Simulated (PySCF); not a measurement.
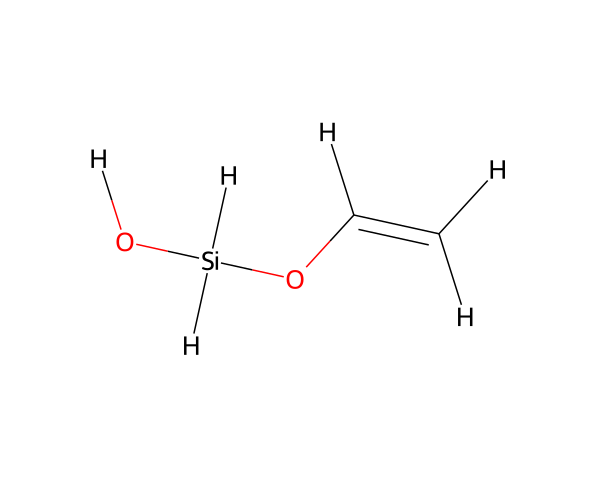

Structural formula above. Computed geometry: PBE0-D3(BJ)/def2-SVP optimisation. No frequency run is at hand to confirm it as a minimum.

Describe the 3D structure.

It has 11 atoms: 2 carbon, 6 hydrogen, 2 oxygen and 1 silicon (C₂H₆O₂Si). SMILES: `C=CO[SiH2]O`. It has no ring. Among its groups: alkene, Si–H bond, Si–O bond. The point group is C1. Coordination: 2 C trigonal planar; 2 O bent; 1 Si tetrahedral.

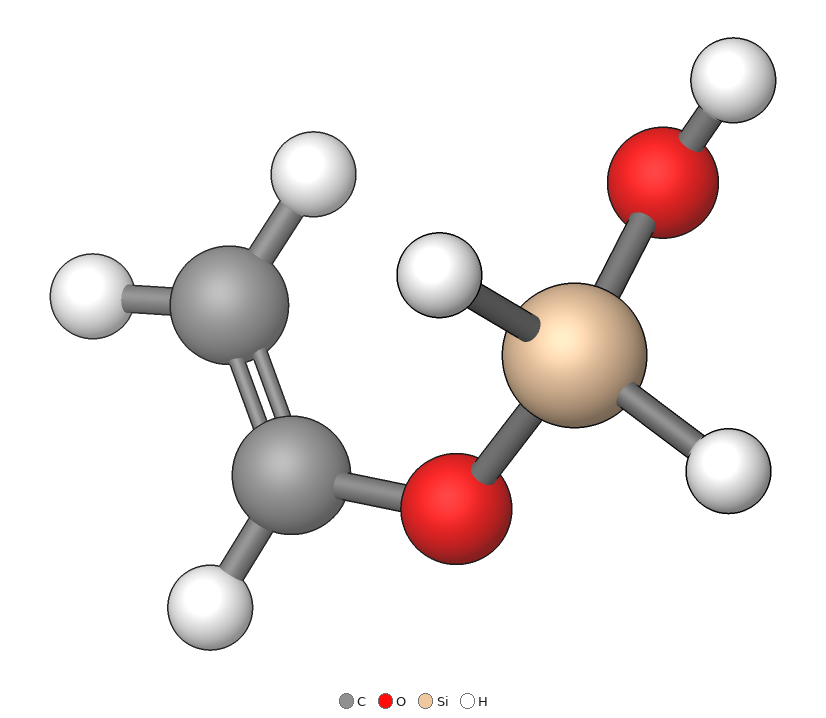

The PBE0-D3(BJ)/def2-SVP geometry optimisation behind this (11 atoms in its input) took 26 s (wall time) on one thread (processor not recorded).
